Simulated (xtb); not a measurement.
# C4H6Cl− (SMILES [CH2-]/C(C)=C\Cl) at GFN1-xTB

What is the vertical ionisation energy of C4H6Cl− at GFN1-xTB? 

Program for the calculation: xtb 6.7.1.

4 further runs of the same task are left out: 4 set aside as unsound or not needed.

## (1) The molecule

C4H6Cl− has 11 atoms, charge -1, and is taken as a singlet. SMILES: `[CH2-]/C(C)=C\Cl`. Geometry: relaxed at GFN2-xTB. This is one conformer, not always the lowest.

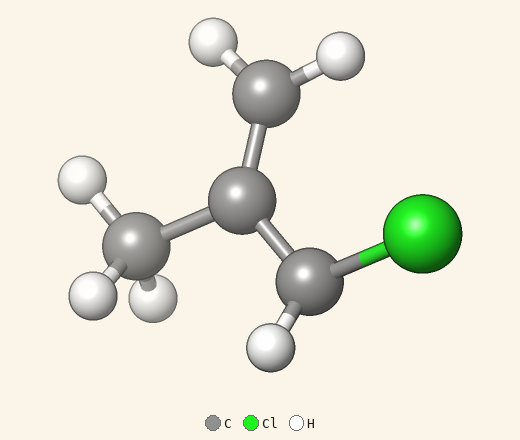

Viewed from a chosen angle; carbon grey, chlorine green, hydrogen white.

## (2) Energy and gradient at GFN1-xTB

input.inp

```
$chrg -1
$spin 0
$end
```

struc.xyz

```xyz
11

C     -0.26752     1.42067     0.23325
C     -0.13469     0.09865    -0.04425
C      1.04805    -0.64111     0.55421
C     -1.05885    -0.75705    -0.66961
Cl    -2.30621     0.03160    -1.68772
H     -1.08874     2.00649    -0.14645
H      0.43459     1.94183     0.87134
H      0.72800    -1.27033     1.38866
H      1.52159    -1.29140    -0.18537
H      1.79425     0.06290     0.92334
H     -0.67047    -1.60226    -1.23742
```

Command:

```bash
$ xtb struc.xyz --gfn1 --input input.inp --grad > xtb.out
```

Log:

```text
* xtb version 6.7.1
   ID    Z sym.   atoms
    1    6 C      1-4
    2   17 Cl     5
    3    1 H      6-11

           -------------------------------------------------
          |                Calculation Setup                |
           -------------------------------------------------

          program call               : xtb struc.xyz --gfn1 --input input.inp --grad
          coordinate file            : struc.xyz
          omp threads                :                     1

########################################################################
[WARNING] Please study the warnings concerning your input carefully
-1- prog_main_parseArguments: The use of '--gfn1' is discouraged, please use '--gfn 1' next time
########################################################################

           -------------------------------------------------
          |                 G F N 1 - x T B                 |
           -------------------------------------------------

      * Hamiltonian:
        H0-scaling (s, p, d)           1.850000    2.250000    2.000000
        zeta-weighting                 0.000000
      * Dispersion:
        s8                             2.400000
        a1                             0.630000
        a2                             5.000000
        s9                             0.000000
      * Repulsion:
        kExp                           1.500000
        rExp                           1.000000
      * Coulomb:
        alpha                          2.000000
        third order                    atomic
        anisotropic                    false
      * Halogen bond correction:
        rad-scale                      1.300000
        damping                        0.440000

          ...................................................
          :                      SETUP                      :
          :.................................................:
          :  # basis functions                  38          :
          :  # atomic orbitals                  37          :
          :  # shells                           23          :
          :  # electrons                        30          :
          :  # halogen bonds                     0          :
          :  max. iterations                   250          :
          :  Hamiltonian                  GFN1-xTB          :
          :  restarted?                      false          :
          :  GBSA solvation                  false          :
          :  PC potential                    false          :
          :  electronic temp.          300.0000000     K    :
          :  accuracy                    1.0000000          :
          :  -> integral cutoff          0.2500000E+02      :
          :  -> integral neglect         0.1000000E-07      :
          :  -> SCF convergence          0.1000000E-05 Eh   :
          :  -> wf. convergence          0.2000000E-04 e    :
          :  Broyden damping             0.4000000          :
          :  net charge                         -1          :
          :  unpaired electrons                  0          :
          ...................................................

 iter      E             dE          RMSdq      gap      omega  full diag
   1    -16.2529588 -0.162530E+02  0.885E+00    3.84       0.0  T
   2    -16.2859149 -0.329562E-01  0.531E+00    3.59       1.0  T
   3    -16.2863713 -0.456391E-03  0.812E-01    3.61       1.0  T
   4    -16.2870149 -0.643579E-03  0.156E-01    3.61       1.0  T
   5    -16.2870806 -0.657377E-04  0.371E-02    3.60       1.0  T
   6    -16.2870868 -0.616478E-05  0.972E-03    3.60       3.1  T
   7    -16.2870869 -0.112755E-06  0.102E-03    3.60      29.4  T
   8    -16.2870869 -0.309366E-08  0.206E-04    3.60     146.1  T
   9    -16.2870869 -0.149559E-09  0.557E-05    3.60     541.0  T
  10    -16.2870869 -0.129674E-11  0.693E-06    3.60    4351.7  T

   *** convergence criteria satisfied after 10 iterations ***

         #    Occupation            Energy/Eh            Energy/eV
      -------------------------------------------------------------
         1        2.0000           -0.6809935             -18.5308
       ...           ...                  ...                  ...
         9        2.0000           -0.3044535              -8.2846
        10        2.0000           -0.2944581              -8.0126
        11        2.0000           -0.2860917              -7.7850
        12        2.0000           -0.2705214              -7.3613
        13        2.0000           -0.2547595              -6.9324
        14        2.0000           -0.2232335              -6.0745
        15        2.0000           -0.1287681              -3.5040 (HOMO)
        16                          0.0036335               0.0989 (LUMO)
        17                          0.0251075               0.6832
        18                          0.0479965               1.3061
        19                          0.0857223               2.3326
        20                          0.0968263               2.6348
       ...                                ...                  ...
        37                          0.7858970              21.3853
      -------------------------------------------------------------
                  HL-Gap            0.1324016 Eh            3.6028 eV
             Fermi-level           -0.0625673 Eh           -1.7025 eV

 SCC (total)                   0 d,  0 h,  0 min,  0.012 sec
 SCC setup                      ...        0 min,  0.000 sec (  0.743%)
 Dispersion                     ...        0 min,  0.000 sec (  0.939%)
 classical contributions        ...        0 min,  0.000 sec (  0.157%)
 integral evaluation            ...        0 min,  0.003 sec ( 22.789%)
 iterations                     ...        0 min,  0.003 sec ( 26.259%)
 molecular gradient             ...        0 min,  0.006 sec ( 47.655%)
 printout                       ...        0 min,  0.000 sec (  1.334%)

         :::::::::::::::::::::::::::::::::::::::::::::::::::::
         ::                     SUMMARY                     ::
         :::::::::::::::::::::::::::::::::::::::::::::::::::::
         :: total energy             -16.102945942923 Eh    ::
         :: gradient norm              0.018519381207 Eh/a0 ::
         :: HOMO-LUMO gap              3.602831388383 eV    ::
         ::.................................................::
         :: SCC energy               -16.287086905782 Eh    ::
         :: -> electrostatic           0.101096024733 Eh    ::
         :: repulsion energy           0.188103603727 Eh    ::
         :: dispersion energy         -0.003962640868 Eh    ::
         :: halogen bond corr.         0.000000000000 Eh    ::
         :: add. restraining           0.000000000000 Eh    ::
         :: total charge              -1.000000000000 e     ::
         :::::::::::::::::::::::::::::::::::::::::::::::::::::

           -------------------------------------------------
          |                Property Printout                |
           -------------------------------------------------

    * Orbital Energies and Occupations

         #    Occupation            Energy/Eh            Energy/eV
      -------------------------------------------------------------
         1        2.0000           -0.6809935             -18.5308
       ...           ...                  ...                  ...
         3        2.0000           -0.4199489             -11.4274
         4        2.0000           -0.4046608             -11.0114
         5        2.0000           -0.3649491              -9.9308
         6        2.0000           -0.3567739              -9.7083
         7        2.0000           -0.3522129              -9.5842
         8        2.0000           -0.3375512              -9.1852
         9        2.0000           -0.3044535              -8.2846
        10        2.0000           -0.2944581              -8.0126
        11        2.0000           -0.2860917              -7.7850
        12        2.0000           -0.2705214              -7.3613
        13        2.0000           -0.2547595              -6.9324
        14        2.0000           -0.2232335              -6.0745
        15        2.0000           -0.1287681              -3.5040 (HOMO)
        16                          0.0036335               0.0989 (LUMO)
        17                          0.0251075               0.6832
        18                          0.0479965               1.3061
        19                          0.0857223               2.3326
        20                          0.0968263               2.6348
        21                          0.1149677               3.1284
        22                          0.1353067               3.6819
        23                          0.1563282               4.2539
        24                          0.1856986               5.0531
        25                          0.1884858               5.1290
        26                          0.1914722               5.2102
       ...                                ...                  ...
        37                          0.7858970              21.3853
      -------------------------------------------------------------
                  HL-Gap            0.1324016 Eh            3.6028 eV
             Fermi-level           -0.0625673 Eh           -1.7025 eV

  Mulliken/CM5 charges         n(s)   n(p)   n(d)
     1C    -0.29816 -0.39804   0.999  3.299  0.000
     2C     0.02815  0.00733   1.070  2.901  0.000
     3C    -0.08361 -0.22829   1.002  3.081  0.000
     4C    -0.15867 -0.20932   1.083  3.076  0.000
     5Cl   -0.39059 -0.39567   1.956  5.423  0.012
     6H    -0.00544  0.04952   1.005  0.000  0.000
     7H    -0.03335  0.02005   1.033  0.000  0.000
     8H    -0.00719  0.04471   1.007  0.000  0.000
     9H    -0.00628  0.04568   1.006  0.000  0.000
    10H    -0.00566  0.04691   1.006  0.000  0.000
    11H    -0.03919  0.01711   1.039  0.000  0.000

Wiberg/Mayer (AO) data.
largest (>0.10) Wiberg bond orders for each atom

 ---------------------------------------------------------------------------
     #   Z sym  total        # sym  WBO       # sym  WBO       # sym  WBO
 ---------------------------------------------------------------------------
     1   6 C    3.863 --     2 C    1.613     7 H    0.981     6 H    0.980
                             4 C    0.218
     2   6 C    3.975 --     1 C    1.613     4 C    1.352     3 C    0.989
     3   6 C    3.988 --     2 C    0.989    10 H    0.987     9 H    0.984
                             8 H    0.983
     4   6 C    3.450 --     2 C    1.352    11 H    0.987     5 Cl   0.848
                             1 C    0.218
     5  17 Cl   0.923 --     4 C    0.848
     6   1 H    1.014 --     1 C    0.980
     7   1 H    1.007 --     1 C    0.981
     8   1 H    1.018 --     3 C    0.983
     9   1 H    1.015 --     3 C    0.984
    10   1 H    1.015 --     3 C    0.987
    11   1 H    1.021 --     4 C    0.987
 ---------------------------------------------------------------------------

Topologies differ in total number of bonds
Writing topology from bond orders to xtbtopo.mol

 dipole moment from electron density (au)
     X       Y       Z
   2.3881  -0.4792   1.1312  total (Debye):    6.826

           -------------------------------------------------
          | TOTAL ENERGY              -16.102945942923 Eh   |
          | GRADIENT NORM               0.018519381207 Eh/α |
          | HOMO-LUMO GAP               3.602831388383 eV   |
           -------------------------------------------------

------------------------------------------------------------------------
------------------------------------------------------------------------
 total:
 * wall-time:     0 d,  0 h,  0 min,  0.019 sec
 *  cpu-time:     0 d,  0 h,  0 min,  0.019 sec
 * ratio c/w:     0.997 speedup
 SCF:
 * wall-time:     0 d,  0 h,  0 min,  0.012 sec
 *  cpu-time:     0 d,  0 h,  0 min,  0.012 sec
 * ratio c/w:     0.997 speedup
```

Standard error:

```text
normal termination of xtb
```

Wall time 0.042 s (1 thread of Intel Xeon Platinum 8488C (Sapphire Rapids), shared host).

[end of part 1 of 2]
